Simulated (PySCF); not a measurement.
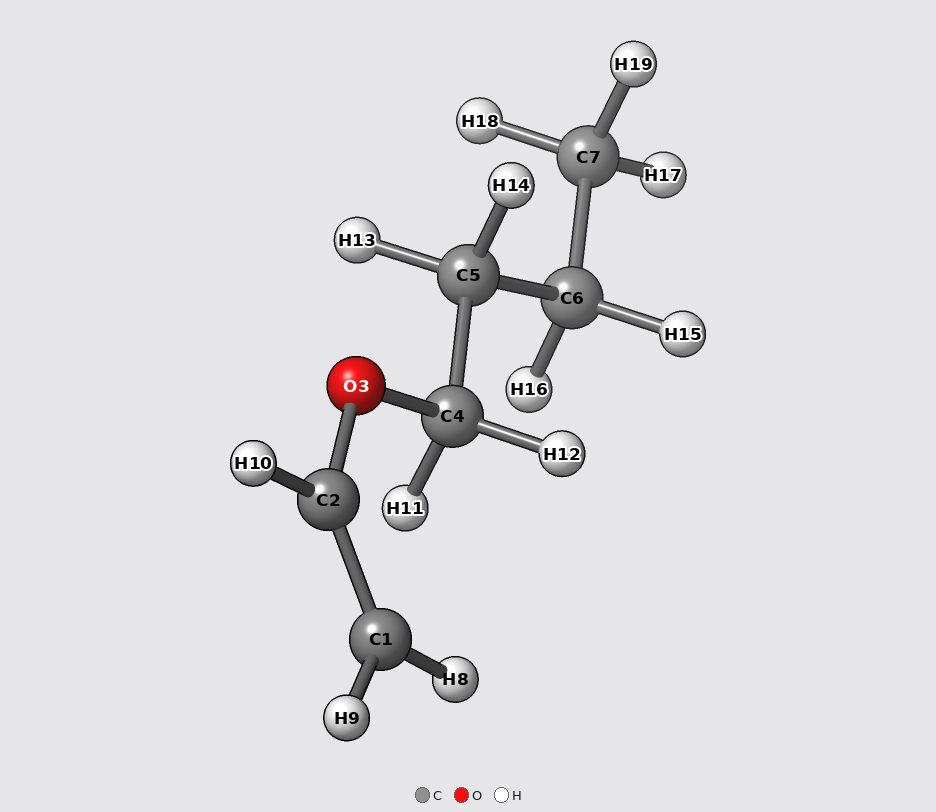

Computed geometry: PBE0-D3(BJ)/def2-TZVP optimisation. No frequency run is at hand to confirm it as a minimum. Method: GIAO ωB97X-D/pcSseg-2 NMR shielding, non-relativistic, gas phase (PySCF 2.14.0), and the same with a continuum solvent (IEF-PCM, Bondi radii x 1.2, gas-phase geometry).

How do dipole (D), HOMO–LUMO gap (eV), σ(H8) (ppm), σ(H10) (ppm), σ(H9) (ppm) change in chloroform (ε = 4.7)?

```json
{"medium": "gas phase", "dipole (D)": "1.11", "HOMO–LUMO gap (eV)": "10.86", "σ(H8) (ppm)": "27.48", "σ(H10) (ppm)": "24.70", "σ(H9) (ppm)": "27.52"}
{"medium": "chloroform", "dipole (D)": "1.32", "HOMO–LUMO gap (eV)": "11.12", "σ(H8) (ppm)": "27.33", "σ(H10) (ppm)": "24.56", "σ(H9) (ppm)": "27.40"}
```

Time and hardware: two timed runs behind this (wB97X-D/pcSseg-2 NMR shielding; inputs of 19 atoms) needed 3.9 min of wall time each, on 2 threads of Intel Xeon at 2.5 GHz. The hosts were shared with other jobs, which can slow a run.
